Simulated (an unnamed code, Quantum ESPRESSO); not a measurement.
# Work function of Rh(100), 5 layers, one monolayer of S on top sites, part 3 of 5

Aim: the work function of each face of Rh(100), 5 layers, one monolayer of S on top sites, and how it moves with functional, pseudopotentials and boundary condition.

Quantum ESPRESSO 7.5; plane-wave DFT, PBE, GBRV ultrasoft pseudopotentials; geometry and cross-check by the unnamed code with PAW datasets.

So far. Step 4 (Electrostatic potential): The vacuum is flat to 0.2 meV/Å, so its level is well defined. Inside the slab the curve depends on the local part of the pseudopotentials; only the vacuum level has a meaning of its own. Step 5 (Planar and running averages): Where the running mean is not flat inside, average.x's window, rounded to the grid, doesn't match the spacings there.

## (6) Valence density

plot_num = 0 writes the valence density.

Contents of rho.in:

```
&inputpp
  prefix = 'scf'
  outdir = './out'
  filplot = 'rho.dat'
  plot_num = 0
/
```

Launch:

```console
> OMP_NUM_THREADS=1 mpirun -n 4 pp.x -in rho.in > rho.out
```

The program printed:

```text
[banner, memory and clock lines left out]
Program POST-PROC v.7.5 starts

          URL

     ./out/scf.save/

     IMPORTANT: XC functional enforced from input :
     Exchange-correlation= PBE
                           (   1   4   3   4   0   0   0)
     Any further DFT definition will be discarded
     Please, verify this is what you really want

     negative rho (up, down):  2.946E-01 0.000E+00

     Adding external electric field

     Computed dipole along edir(3) :
        Dipole               -0.0021 Ry au,         -0.0052 Debye
        Dipole field         -0.0000 Ry au,

        Potential amp.        0.0019 Ry
        Total length         48.2560 bohr

     Calling punch_plot, plot_num =   0
     Writing data to file  rho.dat
     Message from routine chdens:
     namelist plot not found or invalid, exiting
```

This step gave:

| Quantity | Value |
| --- | --- |
| electrons by integration | 81.00 e |

The valence density, planar mean oscillates, so the rows of the table below give means over windows of 2 Å about each position, cut where the curve ends. Its maxima inside the range that stand out by 2 % of the span (Å: e/Å³): 8.4: 1.67, 10.1: 1.68, 12.0: 1.68, 13.9: 1.68, 15.7: 1.67, 16.2: 1.67, 18.3: 0.492. Its minima: 9.3: 0.435, 11.2: 0.432, 13.1: 0.402, 15.0: 0.397, 16.0: 1.61, 17.1: 0.251.

Mean over planes. Table of valence density, planar mean by z; means over each step:

```csv
z (Å),"valence density, planar mean (e/Å³)"
4,7.0e-5
6,0.0130
8,0.966
10,1.06
12,1.06
14,1.05
16,1.02
18,0.393
20,0.0409
22,6.4e-5
```

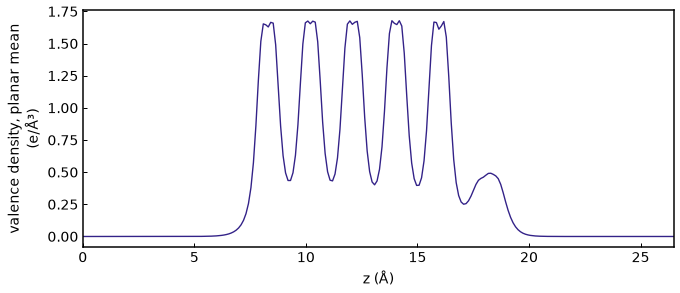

Valence density, planar mean, plotted against z.

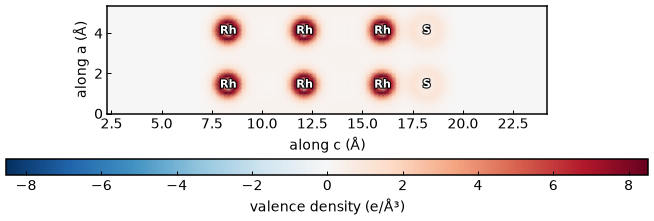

Valence density in the ca plane at fractional y = 0.000, with atoms of Rh and S within 0.2 Å of it. It is the smooth field of the valence electrons, not physical close to the nuclei. The map starts off the cell's origin, so that atoms lie inside it. The far vacuum is left out of the map.

The density integrates to 81.000 electrons, as the 81 of the input ask.

## (7) Projected density of states

Projections on atomic orbitals tell which layers and orbitals hold the states near the zero of energy.

Contents of pdos.in:

```
&projwfc
  prefix = 'scf'
  outdir = './out'
  filpdos = 'pdos'
  Emin = -2.476
  Emax = 9.524
  DeltaE = 0.1
  ngauss = 0
  degauss = 0.01
/
```

Launch:

```console
> OMP_NUM_THREADS=1 mpirun -n 4 projwfc.x -in pdos.in > pdos.out
```

The program printed:

```text
[banner, memory and clock lines left out]
Program PROJWFC v.7.5 starts

          URL

     ./out/scf.save/

     IMPORTANT: XC functional enforced from input :
     Exchange-correlation= PBE
                           (   1   4   3   4   0   0   0)
     Any further DFT definition will be discarded
     Please, verify this is what you really want

     negative rho (up, down):  2.946E-01 0.000E+00

     Adding external electric field

     Computed dipole along edir(3) :
        Dipole               -0.0021 Ry au,         -0.0052 Debye
        Dipole field         -0.0000 Ry au,

        Potential amp.        0.0019 Ry
        Total length         48.2560 bohr

     Gaussian broadening (read from input): ngauss,degauss=   0    0.010000

     Calling projwave ....
     one sub-group per band group will be used

     linear algebra parallelized on   4 procs

  Problem Sizes
  natomwfc =           64
  nx       =           32
  nbnd     =           49
  nkstot   =           52
  npwx     =         1412
  nkb      =          133

     Atomic states used for projection
     (read from pseudopotential files):

     state #   1: atom   1 (Rh ), wfc  1 (l=1 m= 1)
     state #   2: atom   1 (Rh ), wfc  1 (l=1 m= 2)
     state #   3: atom   1 (Rh ), wfc  1 (l=1 m= 3)
     state #   4: atom   1 (Rh ), wfc  2 (l=2 m= 1)
     state #   5: atom   1 (Rh ), wfc  2 (l=2 m= 2)
     state #   6: atom   1 (Rh ), wfc  2 (l=2 m= 3)
     state #   7: atom   1 (Rh ), wfc  2 (l=2 m= 4)
     state #   8: atom   1 (Rh ), wfc  2 (l=2 m= 5)
     state #   9: atom   1 (Rh ), wfc  3 (l=0 m= 1)
     state #  10: atom   1 (Rh ), wfc  4 (l=1 m= 1)
     state #  11: atom   1 (Rh ), wfc  4 (l=1 m= 2)
     state #  12: atom   1 (Rh ), wfc  4 (l=1 m= 3)
     state #  13: atom   2 (Rh ), wfc  1 (l=1 m= 1)
     state #  14: atom   2 (Rh ), wfc  1 (l=1 m= 2)
     state #  15: atom   2 (Rh ), wfc  1 (l=1 m= 3)
     state #  16: atom   2 (Rh ), wfc  2 (l=2 m= 1)
     state #  17: atom   2 (Rh ), wfc  2 (l=2 m= 2)
     state #  18: atom   2 (Rh ), wfc  2 (l=2 m= 3)
     state #  19: atom   2 (Rh ), wfc  2 (l=2 m= 4)
     state #  20: atom   2 (Rh ), wfc  2 (l=2 m= 5)
     state #  21: atom   2 (Rh ), wfc  3 (l=0 m= 1)
     state #  22: atom   2 (Rh ), wfc  4 (l=1 m= 1)
     state #  23: atom   2 (Rh ), wfc  4 (l=1 m= 2)
     state #  24: atom   2 (Rh ), wfc  4 (l=1 m= 3)
     state #  25: atom   3 (Rh ), wfc  1 (l=1 m= 1)
     state #  26: atom   3 (Rh ), wfc  1 (l=1 m= 2)
     state #  27: atom   3 (Rh ), wfc  1 (l=1 m= 3)
     state #  28: atom   3 (Rh ), wfc  2 (l=2 m= 1)
     state #  29: atom   3 (Rh ), wfc  2 (l=2 m= 2)
     state #  30: atom   3 (Rh ), wfc  2 (l=2 m= 3)
     state #  31: atom   3 (Rh ), wfc  2 (l=2 m= 4)
     state #  32: atom   3 (Rh ), wfc  2 (l=2 m= 5)
     state #  33: atom   3 (Rh ), wfc  3 (l=0 m= 1)
     state #  34: atom   3 (Rh ), wfc  4 (l=1 m= 1)
     state #  35: atom   3 (Rh ), wfc  4 (l=1 m= 2)
     state #  36: atom   3 (Rh ), wfc  4 (l=1 m= 3)
     state #  37: atom   4 (Rh ), wfc  1 (l=1 m= 1)
     state #  38: atom   4 (Rh ), wfc  1 (l=1 m= 2)
     state #  39: atom   4 (Rh ), wfc  1 (l=1 m= 3)
     state #  40: atom   4 (Rh ), wfc  2 (l=2 m= 1)
     state #  41: atom   4 (Rh ), wfc  2 (l=2 m= 2)
     state #  42: atom   4 (Rh ), wfc  2 (l=2 m= 3)
     state #  43: atom   4 (Rh ), wfc  2 (l=2 m= 4)
     state #  44: atom   4 (Rh ), wfc  2 (l=2 m= 5)
     state #  45: atom   4 (Rh ), wfc  3 (l=0 m= 1)
     state #  46: atom   4 (Rh ), wfc  4 (l=1 m= 1)
     state #  47: atom   4 (Rh ), wfc  4 (l=1 m= 2)
     state #  48: atom   4 (Rh ), wfc  4 (l=1 m= 3)
     state #  49: atom   5 (Rh ), wfc  1 (l=1 m= 1)
     state #  50: atom   5 (Rh ), wfc  1 (l=1 m= 2)
     state #  51: atom   5 (Rh ), wfc  1 (l=1 m= 3)
     state #  52: atom   5 (Rh ), wfc  2 (l=2 m= 1)
     state #  53: atom   5 (Rh ), wfc  2 (l=2 m= 2)
     state #  54: atom   5 (Rh ), wfc  2 (l=2 m= 3)
     state #  55: atom   5 (Rh ), wfc  2 (l=2 m= 4)
     state #  56: atom   5 (Rh ), wfc  2 (l=2 m= 5)
     state #  57: atom   5 (Rh ), wfc  3 (l=0 m= 1)
     state #  58: atom   5 (Rh ), wfc  4 (l=1 m= 1)
     state #  59: atom   5 (Rh ), wfc  4 (l=1 m= 2)
     state #  60: atom   5 (Rh ), wfc  4 (l=1 m= 3)
     state #  61: atom   6 (S  ), wfc  1 (l=0 m= 1)
     state #  62: atom   6 (S  ), wfc  2 (l=1 m= 1)
     state #  63: atom   6 (S  ), wfc  2 (l=1 m= 2)
     state #  64: atom   6 (S  ), wfc  2 (l=1 m= 3)

[... projections of each state ...]
Lowdin Charges:

     Atom #   1: total charge =  14.9580, s =  0.3330,
     Atom #   1: total charge =  14.9580, p =  6.7259, pz=  2.1717, px=  2.2771, py=  2.2771,
     Atom #   1: total charge =  14.9580, d =  7.8991, dz2=  1.6751, dxz=  1.5763, dyz=  1.5763, dx2-y2=  1.5120, dxy=  1.5593,
     Atom #   2: total charge =  15.0131, s =  0.2908,
     Atom #   2: total charge =  15.0131, p =  6.9529, pz=  2.3334, px=  2.3097, py=  2.3097,
     Atom #   2: total charge =  15.0131, d =  7.7693, dz2=  1.6623, dxz=  1.4743, dyz=  1.4743, dx2-y2=  1.5275, dxy=  1.6309,
     Atom #   3: total charge =  14.9880, s =  0.2849,
     Atom #   3: total charge =  14.9880, p =  6.9180, pz=  2.3087, px=  2.3046, py=  2.3046,
     Atom #   3: total charge =  14.9880, d =  7.7851, dz2=  1.6533, dxz=  1.4966, dyz=  1.4966, dx2-y2=  1.4854, dxy=  1.6533,
     Atom #   4: total charge =  15.0272, s =  0.2912,
     Atom #   4: total charge =  15.0272, p =  6.9341, pz=  2.3146, px=  2.3098, py=  2.3098,
     Atom #   4: total charge =  15.0272, d =  7.8020, dz2=  1.6344, dxz=  1.5152, dyz=  1.5152, dx2-y2=  1.5097, dxy=  1.6276,
     Atom #   5: total charge =  15.2026, s =  0.3352,
     Atom #   5: total charge =  15.2026, p =  6.9868, pz=  2.3787, px=  2.3040, py=  2.3040,
     Atom #   5: total charge =  15.2026, d =  7.8807, dz2=  1.3727, dxz=  1.6471, dyz=  1.6471, dx2-y2=  1.5400, dxy=  1.6738,
     Atom #   6: total charge =   5.6873, s =  1.7355,
     Atom #   6: total charge =   5.6873, p =  3.9519, pz=  1.3948, px=  1.2785, py=  1.2785,
     Atom #   6: total charge =   5.6873, d =  0.0000, dz2=  0.0000, dxz=  0.0000, dyz=  0.0000, dx2-y2=  0.0000, dxy=  0.0000,
     Spilling Parameter:   0.0015
```

Numbers from this step:

```
spilling of the projection : 0.0015
```

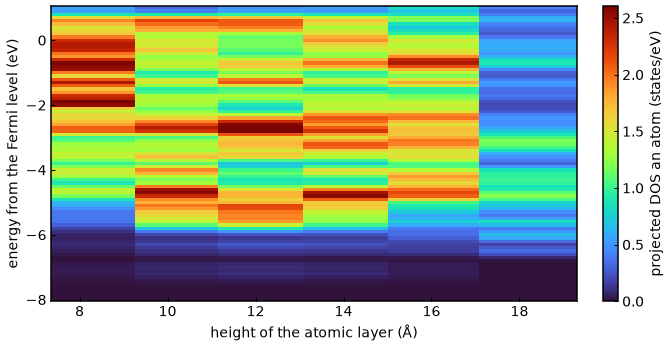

Projected DOS an atom over height of the atomic layer and energy from the Fermi level. Columns are the atomic layers from the bottom up.

The atomic orbitals miss 0.1 % of the occupied states; for empty states the projections can miss much more.

## (8) SCF with pw.x: open boundaries by the effective screening medium

The effective screening medium with bc1 puts vacuum on both sides and removes the images along the normal. The slab must sit about z = 0, symmetry is kept, and the .esm1 file holds the planar potential.

Contents of esm.in:

```
&control
  prefix = 'esm'
  outdir = './out'
  pseudo_dir = './pseudo'
  calculation = 'scf'
  tprnfor = .true.
/
&system
  ibrav = 0
  nat = 6
  ntyp = 2
  ecutwfc = 40
  ecutrho = 200
  occupations = 'smearing'
  smearing = 'mv'
  degauss = 0.02
  assume_isolated = 'esm'
  esm_bc = 'bc1'
/
&electrons
  conv_thr = 1e-07
  mixing_beta = 0.4
  electron_maxstep = 120
  mixing_mode = 'local-TF'
/
ATOMIC_SPECIES
  Rh  102.9055  rh_pbe_v1.4.uspp.F.UPF
  S   32.0600  s_pbe_v1.4.uspp.F.UPF
CELL_PARAMETERS angstrom
  2.68700576850000 0.00000000000000 0.00000000000000
  0.00000000000000 2.68700576850000 0.00000000000000
  0.00000000000000 0.00000000000000 26.60000000000000
ATOMIC_POSITIONS crystal
  Rh  0.000000000000 0.000000000000 -0.185982623523
  Rh  0.500000000000 0.500000000000 -0.114554052123
  Rh  0.000000000000 0.000000000000 -0.043125480723
  Rh  0.500000000000 0.500000000000 0.029824645606
  Rh  0.000000000000 0.000000000000 0.102786210192
  S   0.000000000000 0.000000000000 0.185982623523
K_POINTS automatic
  10 10 1 0 0 0
```

Launch:

```console
> OMP_NUM_THREADS=1 mpirun -n 4 pw.x -nk 4 -in esm.in > esm.out
```

The program printed:

```text
[banner, memory and clock lines left out]
Program PWSCF v.7.5 starts
[citation notice left out]

[...]
Message from routine setup:
[...]
bravais-lattice index     =            0
     lattice parameter (alat)  =       5.0777  a.u.
     unit-cell volume          =    1296.0311 (a.u.)^3
     number of atoms/cell      =            6
     number of atomic types    =            2
     number of electrons       =        81.00
     number of Kohn-Sham states=           49
     kinetic-energy cutoff     =      40.0000  Ry
     charge density cutoff     =     200.0000  Ry
     scf convergence threshold =      1.0E-07
     mixing beta               =       0.4000
     number of iterations used =            8  local-TF  mixing
     Exchange-correlation=  SLA  PW   PBX  PBC
                           (   1   4   3   4   0   0   0)

     Effective Screening Medium Method
     Boundary Conditions: Vacuum-Slab-Vacuum
     total charge in unit cell        =   0.0000
     grid points for fit at edges     =        4

[...]
PseudoPot. # 1 for Rh read from file:
     ./pseudo/rh_pbe_v1.4.uspp.F.UPF
     Pseudo is Ultrasoft + core correction, Zval = 15.0
     Generated by new atomic code, or converted to UPF format
     Using radial grid of  969 points,  7 beta functions with:
                l(1) =   0
                l(2) =   0
                l(3) =   1
                l(4) =   1
                l(5) =   2
                l(6) =   2
                l(7) =   2
     Q(r) pseudized with  8 coefficients,  rinner =    1.200   1.200   1.200
                                                       1.200   1.200

     PseudoPot. # 2 for S  read from file:
     ./pseudo/s_pbe_v1.4.uspp.F.UPF
     Pseudo is Ultrasoft + core correction, Zval =  6.0
     Generated by new atomic code, or converted to UPF format
     Using radial grid of  907 points,  6 beta functions with:
                l(1) =   0
                l(2) =   0
                l(3) =   1
                l(4) =   1
                l(5) =   2
                l(6) =   2
     Q(r) pseudized with  8 coefficients,  rinner =    1.300   1.300   1.300
                                                       1.300   1.300

     atomic species   valence    mass     pseudopotential
     Rh               15.00   102.90550     Rh( 1.00)
     S                 6.00    32.06000     S ( 1.00)

      8 Sym. Ops. (no inversion) found

[...]
number of k points=    21  Marzari-Vanderbilt smearing, width (Ry)=  0.0200
[...]
Dense  grid:    62047 G-vectors     FFT dimensions: (  24,  24, 240)

     Smooth grid:    44311 G-vectors     FFT dimensions: (  24,  24, 216)

     Initial potential from superposition of free atoms

     starting charge      78.4995, renormalised to      81.0000

     negative rho (up, down):  2.822E-01 0.000E+00
     Starting wfcs are   64 randomized atomic wfcs

     Self-consistent Calculation

     iteration #  1     ecut=    40.00 Ry     beta= 0.40
     Davidson diagonalization with overlap
     c_bands:  2 eigenvalues not converged
     c_bands:  2 eigenvalues not converged
     c_bands:  3 eigenvalues not converged
     c_bands:  2 eigenvalues not converged
     c_bands:  3 eigenvalues not converged
     ethr =  1.00E-02,  avg # of iterations = 14.0

     negative rho (up, down):  3.442E-01 0.000E+00

     total energy              =    -872.78847409 Ry
     estimated scf accuracy    <     595.57798854 Ry

     iteration #  2     ecut=    40.00 Ry     beta= 0.40
[...]
negative rho (up, down):  3.463E-01 0.000E+00

[...]
total energy              =    -877.01077298 Ry
     estimated scf accuracy    <      83.64146905 Ry

     iteration #  3     ecut=    40.00 Ry     beta= 0.40
[...]
negative rho (up, down):  3.972E-01 0.000E+00

[...]
total energy              =    -869.89437516 Ry
     estimated scf accuracy    <      50.42869390 Ry

     iteration #  4     ecut=    40.00 Ry     beta= 0.40
[...]
c_bands:  2 eigenvalues not converged
     c_bands:  1 eigenvalues not converged
     c_bands:  5 eigenvalues not converged
     c_bands:  4 eigenvalues not converged
     c_bands:  4 eigenvalues not converged
     c_bands:  2 eigenvalues not converged
[...]
negative rho (up, down):  3.246E-01 0.000E+00

[...]
total energy              =    -870.22879839 Ry
     estimated scf accuracy    <    1084.95438409 Ry

     iteration #  5     ecut=    40.00 Ry     beta= 0.40
[...]
negative rho (up, down):  3.248E-01 0.000E+00

[...]
total energy              =    -881.16869275 Ry
     estimated scf accuracy    <      62.03189360 Ry

     iteration #  6     ecut=    40.00 Ry     beta= 0.40
[...]
negative rho (up, down):  3.220E-01 0.000E+00

[...]
total energy              =    -882.00180122 Ry
     estimated scf accuracy    <      61.89797720 Ry

[...]
iteration # 74     ecut=    40.00 Ry     beta= 0.40
[...]
negative rho (up, down):  2.913E-01 0.000E+00

[...]
total energy              =    -879.99239498 Ry
     estimated scf accuracy    <       0.00000012 Ry

     iteration # 75     ecut=    40.00 Ry     beta= 0.40
[...]
negative rho (up, down):  2.913E-01 0.000E+00

[...]
total energy              =    -879.99239116 Ry
     estimated scf accuracy    <       0.00000010 Ry

     iteration # 76     ecut=    40.00 Ry     beta= 0.40
[...]
negative rho (up, down):  2.913E-01 0.000E+00

[...]
total energy              =    -879.99239213 Ry
     estimated scf accuracy    <       0.00000010 Ry

     iteration # 77     ecut=    40.00 Ry     beta= 0.40
[...]
negative rho (up, down):  2.913E-01 0.000E+00

[...]
End of self-consistent calculation

          k = 0.0000 0.0000 0.0000 (  5501 PWs)   bands (ev):

   -52.0550 -51.8985 -51.7088 -51.6830 -51.6830 -51.5669 -51.5669 -51.4920
   -51.4734 -51.4734 -51.2458 -51.2458 -51.0544 -51.0338 -51.0338 -20.0247
   -12.5593 -11.5338 -11.0997 -10.7367 -10.4091 -10.3062 -10.1465  -9.9744
    -9.4152  -8.7060  -8.2856  -7.8336  -7.8336  -7.1878  -7.1878  -6.7680
    -6.4663  -6.2624  -6.2624  -6.2261  -5.8634  -5.4773  -5.2304  -5.2304
    -5.0399  -4.8048  -4.6461  -4.4858  -4.3931  -4.3931  -2.9060  -2.8455
    -2.8455

          k = 0.0000 0.1000 0.0000 (  5505 PWs)   bands (ev):

   -52.0429 -51.9017 -51.7542 -51.6847 -51.6757 -51.6037 -51.5638 -51.5145
   -51.4814 -51.4722 -51.2795 -51.2440 -51.0705 -51.0500 -51.0314 -19.8763
   -12.3092 -11.3348 -10.9291 -10.5560 -10.2440 -10.1636  -9.9946  -9.8127
    -9.2718  -8.6204  -8.1682  -7.9159  -7.7712  -7.4758  -7.2161  -7.1422
    -6.6033  -6.4591  -6.2463  -6.1267  -5.9336  -5.6309  -5.5867  -5.4116
    -5.2022  -4.9403  -4.8208  -4.6268  -4.3058  -4.0530  -3.6252  -2.7616
    -1.9445

[...]
the Fermi energy is    -5.1004 ev

!    total energy              =    -879.99239258 Ry
     estimated scf accuracy    <       0.00000007 Ry
     smearing contrib. (-TS)   =      -0.00007101 Ry
     internal energy E=F+TS    =    -879.99232157 Ry

     The total energy is F=E-TS. E is the sum of the following terms:
     one-electron contribution =   21322.78019911 Ry
     hartree contribution      =  -10665.17158235 Ry
     xc contribution           =    -157.98807538 Ry
     ewald contribution        =  -11379.61286294 Ry

     convergence has been achieved in  77 iterations

     negative rho (up, down):  2.913E-01 0.000E+00

     Forces acting on atoms (cartesian axes, Ry/au):

     atom    1 type  1   force =     0.00000000    0.00000000    0.01150567
     atom    2 type  1   force =     0.00000000    0.00000000   -0.02157447
     atom    3 type  1   force =     0.00000000    0.00000000    0.00967147
     atom    4 type  1   force =     0.00000000    0.00000000    0.00161827
     atom    5 type  1   force =     0.00000000    0.00000000   -0.00185654
     atom    6 type  2   force =     0.00000000    0.00000000    0.00061490

     Total force =     0.026416     Total SCF correction =     0.001954

[...]
```

This step gave:

```
Fermi energy                                                   : -5.100 eV
vacuum line at the lower end of the cell, over the Fermi level : 5.087 eV
vacuum line at the upper end of the cell, over the Fermi level : 5.114 eV
```

The potential energy, planar mean oscillates, so the rows of the table below give means over windows of 1.94 Å about each position, cut where the curve ends. Its maxima inside the range that stand out by 2 % of the span (Å: eV): -4.0: -3.03, -2.1: -3.32, -0.2: -2.83, 1.8: -2.80, 3.9: 1.13. Its minima: -5.0: -15.6, -3.0: -15.9, -1.1: -15.9, 0.8: -15.9, 2.8: -15.7, 5.0: -17.2.

Electrostatic potential energy of an electron; zero at the Fermi level. The potential energy, planar mean by z; means over each step:

```csv
z (Å),"potential energy, planar mean (eV)"
-12.33,5.09
-10.39,5.09
-8.45,5.07
-6.51,2.76
-4.57,-9.53
-2.63,-9.92
-0.69,-9.67
1.25,-9.61
3.19,-7.73
5.13,-7.42
7.07,4.87
9.01,5.11
10.95,5.11
12.89,5.11
```

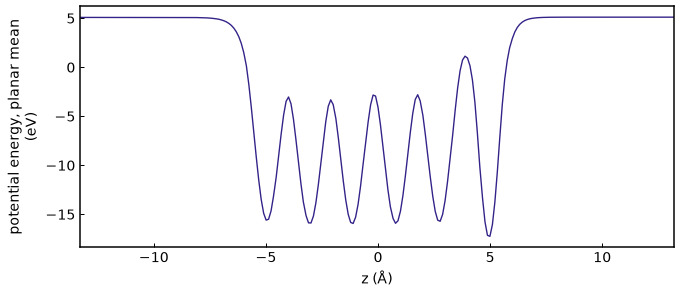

Potential energy, planar mean against z.

The vacuum levels are read from the outermost 0.7 Å of the cell on either side.

The run needed 77 iterations to bring the estimated error under 1e-07 Ry; the largest force on any atom, held or free, is 0.55 eV/Å.

The upper level is 5.114 eV against 5.113 eV from the periodic run.

(Continued in part 4 of 5.)

[Logs are printed without paths, hosts, clocks, repeated set-up lines and the standing remarks that a program may print on its own settings, such as how far it seeks lower states.]

[Hosts, paths, dates, database ids (printed as entryN), source tags and the programs' standing remarks are cut or masked in the printed files.]

[Maps of the electrostatic potential energy from the unnamed code leave out the sawtooth potential of an applied field or a dipole correction, so their vacuum need not be flat; planar profiles and work functions include it.]
